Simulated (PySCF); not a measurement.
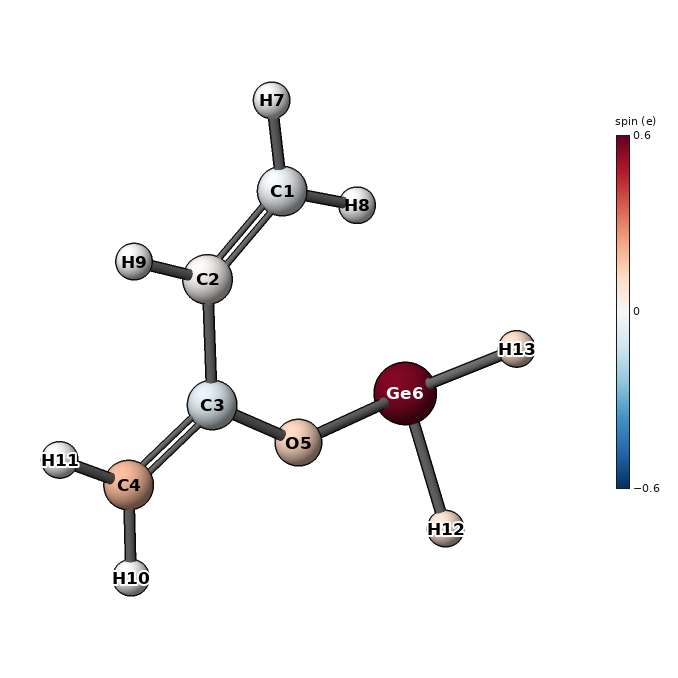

Atoms are coloured by their Mulliken spin populations. The species is neutral and a spin doublet. The geometry was computed by an optimisation with GFN2-xTB. No frequency run is at hand to confirm it as a minimum. Level of theory: UKS B3LYP, def2-TZVP-core on Ge, pcH-1 on C H O, non-relativistic (PySCF 2.14.0).

Which atom carries the largest spin population?

Ge6 (0.56 e).

Which atom has the lowest spin population?

C3 (−0.07 e); a negative value comes from spin polarisation.

List the Mulliken spin populations.

```csv
atom,value (e)
C1,−0.03
C2,0.02
C3,−0.07
C4,0.19
O5,0.13
Ge6,0.56
H7,0.00
H8,0.00
H9,0.00
H10,−0.01
H11,−0.01
H12,0.09
H13,0.11
```

Mulliken values depend strongly on the basis set. The geometry is semi-empirical. Around Ge such bond lengths and angles can be off by a tenth of an ångström or more and by several degrees, and values that hang on the shape move with them.

Cost: the PySCF run behind this (13 atoms in its input) took 2.5 min of wall time on one thread of Arm Neoverse V1, with a peak memory of 1.1 GiB. The host was shared with other jobs, which can slow a run.
